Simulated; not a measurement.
**Molecular dynamics, with input and output: TiHCl₃O (part 3 of 3)**

Continued. System: TiHCl₃O. Method: RKS PBE0-D4/def2-SVP. It belongs to a series of runs on one base structure; here: dynamics from the start.

Geometry of the input (Å):
```
Ti -0.0310  -0.0284  -0.0488
O  -0.1444  -0.0846  1.6733
H  -0.7120  -0.1483  2.4485
Cl 2.0617  0.0033  -0.6389
Cl -1.0525  1.7538  -0.7586
Cl -1.0289  -1.7772  -0.8660
```

Output, continued:
```
md step   197: t =    49.25 fs  T =  1028.6 K (target 4620.0 K)  F+E_penalty+E_count = -62716.37860577 eV  E_kin = 0.531850 eV  conserved = -62715.91075524 eV  (28 SCF iters, 3 dispersion substeps)
md step   198: t =    49.50 fs  T =  1010.5 K (target 4633.3 K)  F+E_penalty+E_count = -62716.36854294 eV  E_kin = 0.522474 eV  conserved = -62715.91074259 eV  (28 SCF iters, 3 dispersion substeps)
md step   199: t =    49.75 fs  T =   998.4 K (target 4646.7 K)  F+E_penalty+E_count = -62716.36163565 eV  E_kin = 0.516233 eV  conserved = -62715.91074664 eV  (31 SCF iters, 3 dispersion substeps)
md step   200: t =    50.00 fs  T =   992.3 K (target 4660.0 K)  F+E_penalty+E_count = -62716.35781890 eV  E_kin = 0.513066 eV  conserved = -62715.91076701 eV  (29 SCF iters, 3 dispersion substeps)
md step   201: t =    50.25 fs  T =   991.5 K (target 4673.3 K)  F+E_penalty+E_count = -62716.35675851 eV  E_kin = 0.512644 eV  conserved = -62715.91080254 eV  (29 SCF iters, 3 dispersion substeps)
md step   202: t =    50.50 fs  T =   994.9 K (target 4686.7 K)  F+E_penalty+E_count = -62716.35787194 eV  E_kin = 0.514389 eV  conserved = -62715.91085088 eV  (37 SCF iters, 3 dispersion substeps)
md step   203: t =    50.75 fs  T =  1000.9 K (target 4700.0 K)  F+E_penalty+E_count = -62716.36036758 eV  E_kin = 0.517516 eV  conserved = -62715.91090858 eV  (37 SCF iters, 3 dispersion substeps)
md step   204: t =    51.00 fs  T =  1007.8 K (target 4713.3 K)  F+E_penalty+E_count = -62716.36330347 eV  E_kin = 0.521090 eV  conserved = -62715.91097039 eV  (37 SCF iters, 3 dispersion substeps)
md step   205: t =    51.25 fs  T =  1013.7 K (target 4726.7 K)  F+E_penalty+E_count = -62716.36566983 eV  E_kin = 0.524106 eV  conserved = -62715.91103005 eV  (36 SCF iters, 3 dispersion substeps)
md step   206: t =    51.50 fs  T =  1016.6 K (target 4740.0 K)  F+E_penalty+E_count = -62716.36649199 eV  E_kin = 0.525598 eV  conserved = -62715.91107960 eV  (37 SCF iters, 3 dispersion substeps)
md step   207: t =    51.75 fs  T =  1014.9 K (target 4753.3 K)  F+E_penalty+E_count = -62716.36495329 eV  E_kin = 0.524753 eV  conserved = -62715.91111146 eV  (37 SCF iters, 3 dispersion substeps)
md step   208: t =    52.00 fs  T =  1007.7 K (target 4766.7 K)  F+E_penalty+E_count = -62716.36052100 eV  E_kin = 0.521042 eV  conserved = -62715.91111792 eV  (37 SCF iters, 3 dispersion substeps)
md step   293: t =    73.25 fs  T =  1804.0 K (target 5900.0 K)  F+E_penalty+E_count = -62716.66677355 eV  E_kin = 0.932752 eV  conserved = -62715.91110291 eV  (36 SCF iters, 3 dispersion substeps)
md step   294: t =    73.50 fs  T =  1818.0 K (target 5913.3 K)  F+E_penalty+E_count = -62716.67173150 eV  E_kin = 0.939967 eV  conserved = -62715.91108920 eV  (36 SCF iters, 3 dispersion substeps)
md step   295: t =    73.75 fs  T =  1826.2 K (target 5926.7 K)  F+E_penalty+E_count = -62716.67368822 eV  E_kin = 0.944227 eV  conserved = -62715.91105378 eV  (36 SCF iters, 3 dispersion substeps)
md step   296: t =    74.00 fs  T =  1829.7 K (target 5940.0 K)  F+E_penalty+E_count = -62716.67314021 eV  E_kin = 0.946014 eV  conserved = -62715.91100378 eV  (36 SCF iters, 3 dispersion substeps)
md step   297: t =    74.25 fs  T =  1829.8 K (target 5953.3 K)  F+E_penalty+E_count = -62716.67083129 eV  E_kin = 0.946061 eV  conserved = -62715.91094559 eV  (28 SCF iters, 3 dispersion substeps)
md step   298: t =    74.50 fs  T =  1828.2 K (target 5966.7 K)  F+E_penalty+E_count = -62716.66764475 eV  E_kin = 0.945240 eV  conserved = -62715.91088614 eV  (29 SCF iters, 3 dispersion substeps)
md step   299: t =    74.75 fs  T =  1826.7 K (target 5980.0 K)  F+E_penalty+E_count = -62716.66449937 eV  E_kin = 0.944464 eV  conserved = -62715.91083058 eV  (29 SCF iters, 3 dispersion substeps)
these checks for a lower state are left out or cut short: starts, cluster_reference, orbital_swaps, neighbouring_geometries, increment
1112 factors; integrals over basis functions are off by at most 4.4e-4 eV
mean field -62716.46759291 eV, -2304.7876732908 hartree, gradient 1.8e-5 eV, S^2 0.000000; 0 other end points of the search recorded, 0 dependent functions left out
the calculation of the forces begins
reference -62716.46767220 eV, -2304.7876762049 hartree; 41, 41 occupied and 63, 63 virtual orbitals, 1112 factors
1112 factors; integrals over basis functions are off by at most 4.4e-4 eV
mean field evaluation 2272: about -62713.8055 eV, gradient 3.9e1 eV
mean field -62716.46759291 eV, -2304.7876732908 hartree, gradient 1.8e-5 eV, S^2 0.000000; 1 other end points of the search recorded, 0 dependent functions left out
the calculation of the forces begins
reference -62716.46767220 eV, -2304.7876762049 hartree; 41, 41 occupied and 63, 63 virtual orbitals, 1112 factors
md step   300: t =    75.00 fs  T =  1826.9 K (target 5993.3 K)  F+E_penalty+E_count = -62716.66226398 eV  E_kin = 0.944600 eV  conserved = -62715.91078285 eV  (31 SCF iters, 3 dispersion substeps)
```

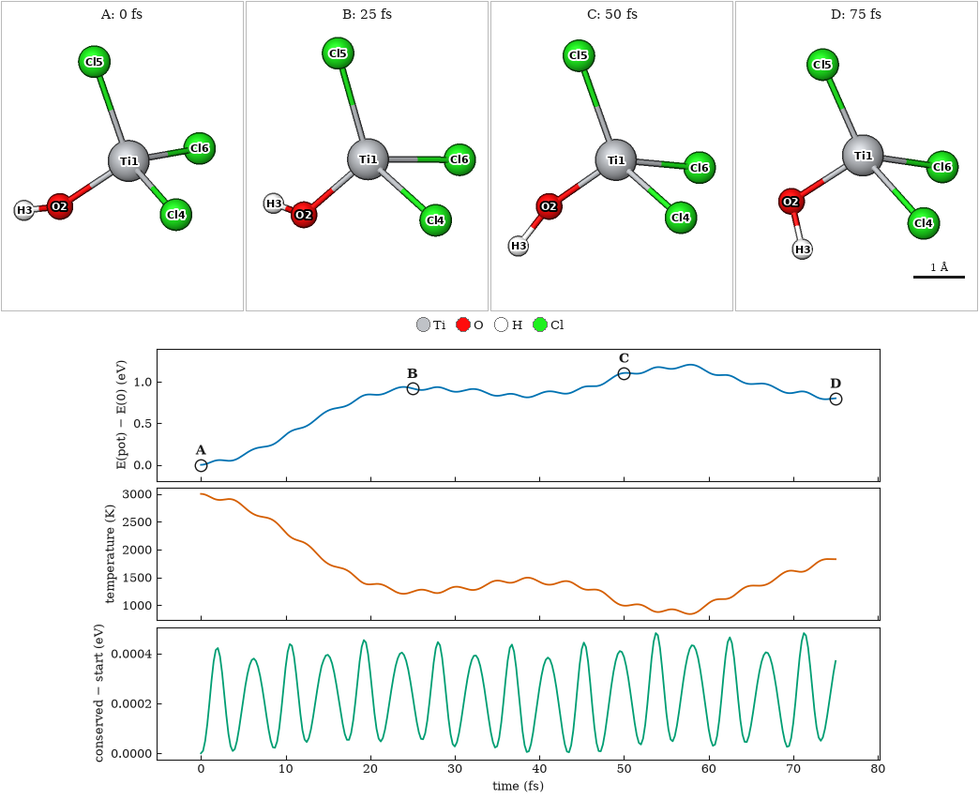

Figure 1. Frames of the molecular dynamics (ball-and-stick, seen at a tilt) above the curves, on which the letters mark them. The trajectory kept here has 301 frames over 75 fs. The temperature starts at 3000 K, ranges from 842 to 3000 K and averages 1273 K over the second half. The potential energy ends 0.800 eV above its first value. The conserved quantity stays within 0.00048 eV. After an unweighted best fit of the last frame on the first, the root-mean-square displacement is 0.54 Å, and H3 has moved furthest (0.92 Å).

```
Total energy: -62716.66234327 eV, -2304.7948302348 hartree
Atom 0 at    -0.154956     0.128739    -0.112472 Å, force     2.080945    -2.867729     0.951703 eV/Å
Atom 1 at    -0.277693     0.079026     1.651159 Å, force     2.221686    -0.804395    -0.110663 eV/Å
Atom 2 at     0.623553    -0.311772     1.921871 Å, force    -1.793886     0.610855    -0.051825 eV/Å
Atom 3 at     1.962837    -0.339241    -0.665946 Å, force    -0.111729     1.024501     0.369876 eV/Å
Atom 4 at    -1.121222     1.867783    -0.606351 Å, force    -1.282548     2.239871    -1.032750 eV/Å
Atom 5 at    -0.671812    -1.830022    -0.880239 Å, force    -1.114467    -0.203103    -0.126341 eV/Å
Dipole moment:     0.061690     0.138734     0.218898 e Å
```

Trajectory as extended XYZ (Å, eV, eV/Å), 15 of the 301 frames kept, from step=0 to step=300:
```
6
Properties=species:S:1:pos:R:3:forces:R:3 step=0 time_fs=0.0 energy=-62717.46227 temperature=3000.0
Ti   -0.0310   -0.0284   -0.0488   -0.0016  -0.0009   0.0063
O    -0.1444   -0.0846    1.6733   -0.0026  -0.0008  -0.0029
H    -0.7120   -0.1483    2.4485    0.0037   0.0014  -0.0004
Cl    2.0617    0.0033   -0.6389   -0.0007   0.0001   0.0002
Cl   -1.0525    1.7538   -0.7586    0.0004  -0.0016  -0.0012
Cl   -1.0289   -1.7772   -0.8660    0.0007   0.0018  -0.0021
6
Properties=species:S:1:pos:R:3:forces:R:3 step=21 time_fs=5.2 energy=-62717.32913 temperature=2743.2
Ti   -0.0617    0.0121   -0.0115    0.6269  -0.6082  -0.8525
O    -0.1137   -0.0926    1.7226   -1.4933  -0.0102   0.9504
H    -0.8572   -0.1465    2.3933    1.3365   0.0915  -1.1006
Cl    2.0686   -0.0610   -0.6659   -0.8538   0.1651   0.3233
Cl   -1.0824    1.8084   -0.7723    0.1898  -0.4020   0.2528
Cl   -0.9742   -1.8186   -0.8964    0.1939   0.7638   0.4268
6
Properties=species:S:1:pos:R:3:forces:R:3 step=43 time_fs=10.8 energy=-62717.05262 temperature=2210.2
Ti   -0.0900    0.0509    0.0227    1.1943  -1.1498  -1.3860
O    -0.0928   -0.0998    1.7750    1.4241   0.2864  -1.9616
H    -0.8771   -0.1387    2.2732   -1.7818  -0.1130   1.4742
Cl    2.0690   -0.1271   -0.6916   -1.4594   0.3873   0.5992
Cl   -1.1121    1.8624   -0.7845    0.3752  -0.7773   0.4905
Cl   -0.9155   -1.8558   -0.9249    0.2475   1.3665   0.7837
6
Properties=species:S:1:pos:R:3:forces:R:3 step=64 time_fs=16.0 energy=-62716.78083 temperature=1688.0
Ti   -0.1105    0.0815    0.0477    1.4647  -1.5032  -1.6131
O    -0.0744   -0.1032    1.8093   -1.9336   0.2183  -0.3442
H    -0.9624   -0.1400    2.2777    1.4955   0.0363  -0.4496
Cl    2.0585   -0.1872   -0.7116   -1.6975   0.6000   0.7677
Cl   -1.1377    1.9080   -0.7925    0.5060  -1.0321   0.6510
Cl   -0.8576   -1.8811   -0.9462    0.1649   1.6809   0.9882
6
Properties=species:S:1:pos:R:3:forces:R:3 step=86 time_fs=21.5 energy=-62716.61114 temperature=1366.3
Ti   -0.1233    0.1047    0.0643    1.5105  -1.6781  -1.7130
O    -0.0714   -0.1022    1.8294   -0.8344   0.3181  -1.1379
H    -0.9171   -0.1439    2.3137    0.3716  -0.0107   0.1466
Cl    2.0339   -0.2455   -0.7265   -1.6771   0.8051   0.8547
Cl   -1.1605    1.9476   -0.7957    0.6318  -1.2489   0.7582
Cl   -0.7956   -1.8942   -0.9606   -0.0025   1.8145   1.0915
6
Properties=species:S:1:pos:R:3:forces:R:3 step=107 time_fs=26.8 energy=-62716.55274 temperature=1263.2
Ti   -0.1271    0.1175    0.0704    1.2970  -1.6522  -1.7242
O    -0.0791   -0.0958    1.8284    0.3085   0.3856  -1.8193
H    -0.8301   -0.1515    2.4064   -0.6951  -0.0728   0.8110
Cl    1.9976   -0.2951   -0.7342   -1.3947   0.9763   0.8545
Cl   -1.1774    1.9760   -0.7930    0.7266  -1.3857   0.7921
Cl   -0.7363   -1.8928   -0.9661   -0.2423   1.7488   1.0859
6
Properties=species:S:1:pos:R:3:forces:R:3 step=129 time_fs=32.2 energy=-62716.55027 temperature=1274.3
Ti   -0.1235    0.1212    0.0666    0.8221  -1.4007  -1.6736
O    -0.0943   -0.0830    1.8043   -1.6651   0.0896   0.8748
H    -0.7317   -0.1666    2.5888    1.4259   0.1791  -1.6678
Cl    1.9484   -0.3395   -0.7355   -0.7649   1.1240   0.7539
Cl   -1.1894    1.9947   -0.7838    0.7837  -1.4313   0.7515
Cl   -0.6759   -1.8775   -0.9632   -0.6018   1.4393   0.9612
6
Properties=species:S:1:pos:R:3:forces:R:3 step=150 time_fs=37.5 energy=-62716.62674 temperature=1443.3
Ti   -0.1154    0.1169    0.0535    0.2276  -0.9345  -1.4755
O    -0.1217   -0.0672    1.7762    0.4877   0.3988  -1.9992
H    -0.5022   -0.1663    2.6251   -0.6326  -0.1965   1.5103
Cl    1.8953   -0.3735   -0.7310    0.1635   1.2425   0.5677
Cl   -1.1949    2.0017   -0.7692    0.8173  -1.4201   0.6610
Cl   -0.6225   -1.8518   -0.9530   -1.0636   0.9097   0.7356
6
Properties=species:S:1:pos:R:3:forces:R:3 step=171 time_fs=42.8 energy=-62716.60454 temperature=1427.4
Ti   -0.1060    0.1074    0.0321   -0.5182  -0.1630  -1.1555
O    -0.1500   -0.0472    1.7378   -0.2569   0.0105   1.0645
H    -0.2979   -0.1750    2.7015    0.1923   0.0953  -1.0504
Cl    1.8433   -0.3985   -0.7222    1.4713   1.3114   0.2761
Cl   -1.1944    1.9981   -0.7495    0.7787  -1.2910   0.5059
Cl   -0.5767   -1.8192   -0.9374   -1.6671   0.0369   0.3595
6
Properties=species:S:1:pos:R:3:forces:R:3 step=193 time_fs=48.2 energy=-62716.44245 temperature=1146.3
Ti   -0.0992    0.0966    0.0027   -1.2711   0.8622  -0.4855
O    -0.1851   -0.0242    1.7040    0.2461  -0.1990   2.0273
H    -0.0203   -0.1850    2.6728   -0.2453   0.2031  -1.6147
Cl    1.8004   -0.4144   -0.7107    2.9509   1.3291  -0.0620
Cl   -1.1875    1.9840   -0.7246    0.6678  -1.0538   0.2880
Cl   -0.5419   -1.7847   -0.9180   -2.3485  -1.1416  -0.1531
6
Properties=species:S:1:pos:R:3:forces:R:3 step=214 time_fs=53.5 energy=-62716.29659 temperature=893.1
Ti   -0.0996    0.0909   -0.0284   -1.6077   1.6479   0.3883
O    -0.2158   -0.0025    1.6869   -0.8057   0.3984  -1.3658
H     0.1987   -0.1835    2.4977    0.8946  -0.4727   1.8152
Cl    1.7811   -0.4194   -0.7000    3.8712   1.3103  -0.2627
Cl   -1.1757    1.9622   -0.6982    0.4728  -0.7097   0.0409
Cl   -0.5262   -1.7600   -0.9003   -2.8253  -2.1741  -0.6160
6
Properties=species:S:1:pos:R:3:forces:R:3 step=236 time_fs=59.0 energy=-62716.29200 temperature=915.2
Ti   -0.1094    0.0944   -0.0593   -1.1758   1.6201   1.0317
O    -0.2484    0.0211    1.6739    1.6689  -0.5139   1.6355
H     0.4550   -0.2122    2.3588   -1.4902   0.3953  -1.2912
Cl    1.7914   -0.4143   -0.6906    3.7739   1.2659  -0.2420
Cl   -1.1596    1.9334   -0.6700    0.1082  -0.1073  -0.2606
Cl   -0.5321   -1.7510   -0.8864   -2.8849  -2.6600  -0.8735
6
Properties=species:S:1:pos:R:3:forces:R:3 step=257 time_fs=64.2 energy=-62716.47762 temperature=1317.4
Ti   -0.1254    0.1065   -0.0837   -0.1805   0.4482   1.3241
O    -0.2674    0.0407    1.6743    0.3255   0.0038  -0.4161
H     0.5561   -0.2176    2.1053    0.0399  -0.1540   0.4435
Cl    1.8301   -0.3994   -0.6831    2.6478   1.2283  -0.0165
Cl   -1.1430    1.9047   -0.6445   -0.3704   0.6828  -0.5668
Cl   -0.5599   -1.7622   -0.8795   -2.4623  -2.2092  -0.7681
6
Properties=species:S:1:pos:R:3:forces:R:3 step=279 time_fs=69.8 energy=-62716.60022 temperature=1621.5
Ti   -0.1434    0.1218   -0.1019    1.0888  -1.4358   1.2600
O    -0.2769    0.0600    1.6684   -0.0467   0.1841  -0.9629
H     0.5921   -0.2392    1.9411    0.5477  -0.3667   0.7958
Cl    1.8926   -0.3735   -0.6753    1.1138   1.1525   0.2310
Cl   -1.1284    1.8797   -0.6218   -0.9386   1.6465  -0.8756
Cl   -0.6095   -1.7918   -0.8781   -1.7650  -1.1807  -0.4483
6
Properties=species:S:1:pos:R:3:forces:R:3 step=300 time_fs=75.0 energy=-62716.66226 temperature=1826.9
Ti   -0.1550    0.1287   -0.1125    2.0809  -2.8677   0.9517
O    -0.2777    0.0790    1.6512    2.2217  -0.8044  -0.1107
H     0.6236   -0.3118    1.9219   -1.7939   0.6109  -0.0518
Cl    1.9628   -0.3392   -0.6659   -0.1117   1.0245   0.3699
Cl   -1.1212    1.8678   -0.6064   -1.2825   2.2399  -1.0328
Cl   -0.6718   -1.8300   -0.8802   -1.1145  -0.2031  -0.1263
```

Key numbers:

- outcome: finished
- mean temperature over the second half: 1273 K
- trajectory: 300 steps, 75 fs
- ensemble: nvt_nose_hoover
- temperature in the input: 3000.0 K
- time step: 0.25 fs
- potential energy (last step): −62716.6623 eV
- mean-field energy (last step): −62716.4677 eV
- largest force (length of the vector) (last step): 3.669 eV/Å
- wall time: 19 min (CPU time 36 min)
- peak memory: 0.27 GiB

Notes:

So short a trajectory is not equilibrated. The thermostat's set value was ramped during the run, so the run isn't at equilibrium.
